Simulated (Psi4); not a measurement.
## Run report: HfCl₄, single-point calculation

- system: HfCl₄, multiplicity 3
- method: wB97M-V/def2-SVP, UKS (Psi4 1.11)

The run did not end well. The geometry is that of the parent species in another charge or spin state. The geometry comes from this level: PBE0-D4/def2-TZVP.

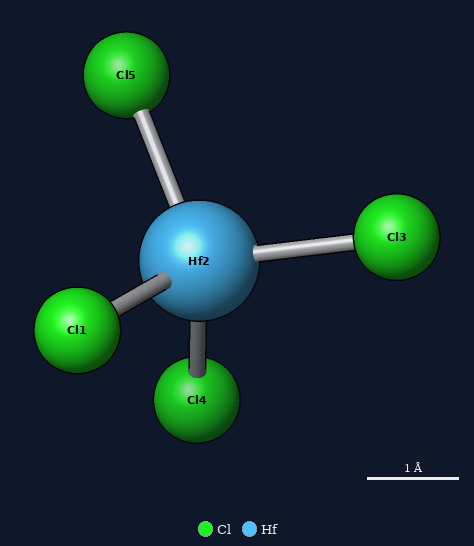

Figure 1. The input geometry (ball-and-stick view, seen at a tilt; atoms are numbered from 1 in the order of the input). Sticks mark near contacts. Bond lengths as drawn: Cl–Hf 2.32 Å.

## The input (run_ase.py)
```python
import numpy as np
from ase.calculators.psi4 import Psi4
from ase import Atoms

mol = Atoms(['Cl', 'Hf', 'Cl', 'Cl', 'Cl'], positions=[
    [-0.049920, -0.218520, 2.307050],
    [0.000120, -0.000030, 0.000030],
    [1.506260, -1.521760, -0.888040],
    [-2.112190, -0.411630, -0.860750],
    [0.655730, 2.151940, -0.558290],
])
calc = Psi4(atoms=mol, method='wb97m-v', basis='def2-SVP', memory='2200MB', num_threads=1, charge=0, multiplicity=3, label='psi4-calc', reference='uks')
calc.psi4.set_options({'puream': True, 'e_convergence': 1e-09, 'd_convergence': 1e-06, 'scf_type': 'pk', 'dft_radial_points': 99, 'dft_spherical_points': 590, 'maxiter': 150, 'level_shift': 0.3, 'level_shift_cutoff': 1e-09})
mol.calc = calc

print(f'energy: {mol.get_potential_energy():.6f} eV')
```

Run on 1 thread of Intel Xeon (Sapphire Rapids), 32 GiB of memory available, shared host.

Run as:
```bash
python run_ase.py
```

## What the program printed
```
=> Loading Basis Set <=

    Name: DEF2-SVP
    Role: ORBITAL
    Keyword: BASIS

    !!!  WARNING: ECP capability is in beta. Please check occupations closely.  !!!

         ---------------------------------------------------------
                                   SCF
                              UKS Reference
                        1 Threads,   2098 MiB Core
         ---------------------------------------------------------

  ==> Geometry <==

    Molecular point group: c1
    Full point group: C1

    Geometry (in Angstrom), charge = 0, multiplicity = 3:

       Center              X                  Y                   Z               Mass
    ------------   -----------------  -----------------  -----------------  -----------------
         CL          -0.049974396903    -0.218506400774     2.307036400774    34.968852682000
         HF           0.000065603097    -0.000016400774     0.000016400774   179.946557000000
         CL           1.506205603097    -1.521746400774    -0.888053599226    34.968852682000
         CL          -2.112244396903    -0.411616400774    -0.860763599226    34.968852682000
         CL           0.655675603097     2.151953599226    -0.558303599226    34.968852682000

  Running in c1 symmetry.

  Rotational constants: A =      0.03365  B =      0.03365  C =      0.03365 [cm^-1]
  Rotational constants: A =   1008.84222  B =   1008.77695  C =   1008.66601 [MHz]
  Nuclear repulsion =  428.719924123806209

  Charge       = 0
  Multiplicity = 3
  Electrons    = 80
  Nalpha       = 41
  Nbeta        = 39

  ==> Algorithm <==

  SCF Algorithm Type is PK.
  DIIS enabled.
  MOM disabled.
  Fractional occupation disabled.
  Guess Type is SAD.
  Energy threshold   = 1.00e-09
  Density threshold  = 1.00e-06
  Integral threshold = 1.00e-12

  ==> Primary Basis <==

  Basis Set: DEF2-SVP
    Blend: DEF2-SVP
    Number of shells: 44
    Number of basis functions: 104
    Number of Cartesian functions: 113
    Spherical Harmonics?: true
    Max angular momentum: 3

  Core potential: DEF2-SVP
    Number of shells: 4
    Number of ECP primitives: 10
    Number of ECP core electrons: 60
    Max angular momentum: 3

  ==> DFT Potential <==

   => LibXC <=

    Version 7.1.2

   => Composite Functional: WB97M-V <=

    wB97M-V Hyb-GGA Exchange-Correlation Functional

    Deriv               =              1
    GGA                 =           TRUE
    Meta                =           TRUE

    Exchange Hybrid     =           TRUE
    MP2 Hybrid          =          FALSE

   => Exchange-Correlation Functionals <=

    1.0000   wB97M-V exchange-correlation functional

   => Exact (HF) Exchange <=

    0.8500            HF,LR [omega = 0.3000]
    0.1500               HF

   => LibXC Density Thresholds  <==

    XC_HYB_MGGA_XC_WB97M_V:  1.00E-13

   => VV10 Non-Local Parameters <=

    VV10 B              =     6.0000E+00
    VV10 C              =     1.0000E-02

   => Molecular Quadrature <=

    Radial Scheme          =       TREUTLER
    Pruning Scheme         =           NONE
    Nuclear Scheme         =       TREUTLER

    Blocking Scheme        =         OCTREE
    BS radius alpha        =              1
    Pruning alpha          =              1
    Radial Points          =             99
    Spherical Points       =            590
    Total Points           =         278606
    Total Blocks           =           2234
    Max Points             =            255
    Max Functions          =             92
    Weights Tolerance      =       1.00E-15

  ==> Integral Setup <==

  Using in-core PK algorithm.
   Calculation information:
      Number of atoms:                   5
      Number of AO shells:              44
      Number of primitives:             91
      Number of atomic orbitals:       113
      Number of basis functions:       104

      Integral cutoff                 1.00e-12
      Number of threads:                 1

  Performing in-core PK
  Using 44725590 doubles for integral storage.
  We computed 347504 shell quartets total.
  Whereas there are 490545 unique shell quartets.

  Computing range-separated integrals for PK
  We computed 347504 wK shell quartets total.
  Whereas there are 490545 wK unique shell quartets.

  ==> DiskJK: Disk-Based J/K Matrices <==

    J tasked:                  Yes
    K tasked:                  Yes
    wK tasked:                 Yes
    Omega:               3.000E-01
    Memory [MiB]:              892
    Schwarz Cutoff:          1E-12

  Cached 50.0% of DFT collocation blocks in 0.639 [GiB].

  Minimum eigenvalue in the overlap matrix is 9.2711722332E-03.
  Reciprocal condition number of the overlap matrix is 2.3937337715E-03.
    Using symmetric orthogonalization.

  ==> Pre-Iterations <==

  SCF Guess: Superposition of Atomic Densities via on-the-fly atomic UHF (no occupation information).

   -------------------------
    Irrep   Nso     Nmo
   -------------------------
     A        104     104
   -------------------------
    Total     104     104
   -------------------------

  ==> Iterations <==

                        Total Energy        Delta E     RMS |[F,P]|

   @UKS iter SAD: -1887.87843449063098   -1.88788e+03   0.00000e+00
   @UKS iter   1: -1888.09903117739486   -2.20597e-01   3.09748e-03 DIIS/ADIIS/SHIFT
   @UKS iter   2: -1888.15895763815752   -5.99265e-02   1.18807e-03 DIIS/ADIIS/SHIFT
   @UKS iter   3: -1888.16741130033256   -8.45366e-03   3.43809e-04 DIIS/ADIIS/SHIFT
   @UKS iter   4: -1888.16921318129698   -1.80188e-03   1.64400e-04 DIIS/ADIIS/SHIFT
   @UKS iter   5: -1888.16986750856108   -6.54327e-04   9.07644e-05 DIIS/SHIFT
   @UKS iter   6: -1888.17017090422246   -3.03396e-04   6.92151e-05 DIIS/SHIFT
   @UKS iter   7: -1888.17041927025002   -2.48366e-04   5.68011e-05 DIIS/SHIFT
   @UKS iter   8: -1888.17062939020366   -2.10120e-04   5.00604e-05 DIIS/SHIFT
   @UKS iter   9: -1888.17088966125493   -2.60271e-04   5.76748e-05 DIIS/SHIFT
[... 131 lines of further cycles ...]
   @UKS iter 141: -1888.17137309646614    3.71044e-07   2.11383e-05 DIIS/SHIFT
   @UKS iter 142: -1888.17136629010315    6.80636e-06   2.22670e-05 DIIS/SHIFT
   @UKS iter 143: -1888.17136392942371    2.36068e-06   2.13945e-05 DIIS/SHIFT
   @UKS iter 144: -1888.17134871727239    1.52122e-05   2.67754e-05 DIIS/SHIFT
   @UKS iter 145: -1888.17132069926083    2.80180e-05   3.21768e-05 DIIS/SHIFT
   @UKS iter 146: -1888.17133622702977   -1.55278e-05   1.94530e-05 DIIS/SHIFT
   @UKS iter 147: -1888.17131562643044    2.06006e-05   2.97082e-05 DIIS/SHIFT
   @UKS iter 148: -1888.17130292375418    1.27027e-05   2.95190e-05 DIIS/SHIFT
   @UKS iter 149: -1888.17130599934603   -3.07559e-06   2.33279e-05 DIIS/SHIFT
   @UKS iter 150: -1888.17130743781968   -1.43847e-06   2.40149e-05 DIIS/SHIFT

PsiException: Could not converge SCF iterations in 150 iterations.

  Failed to converge.
```

## Standard output
```
psi4.driver.p4util.exceptions.SCFConvergenceError: Could not converge SCF iterations in 150 iterations.
```

## Outcome

- outcome: not converged
- wall time: 12 min
- peak memory: 1.2 GiB

The run did not converge: “psi4.driver.p4util.exceptions.SCFConvergenceError: Could not converge SCF iterations in 150 iterations.” Its last values are not results. Further notes kept with the run: occupations held by overlap or a lasting level shift; may not be the lowest state.
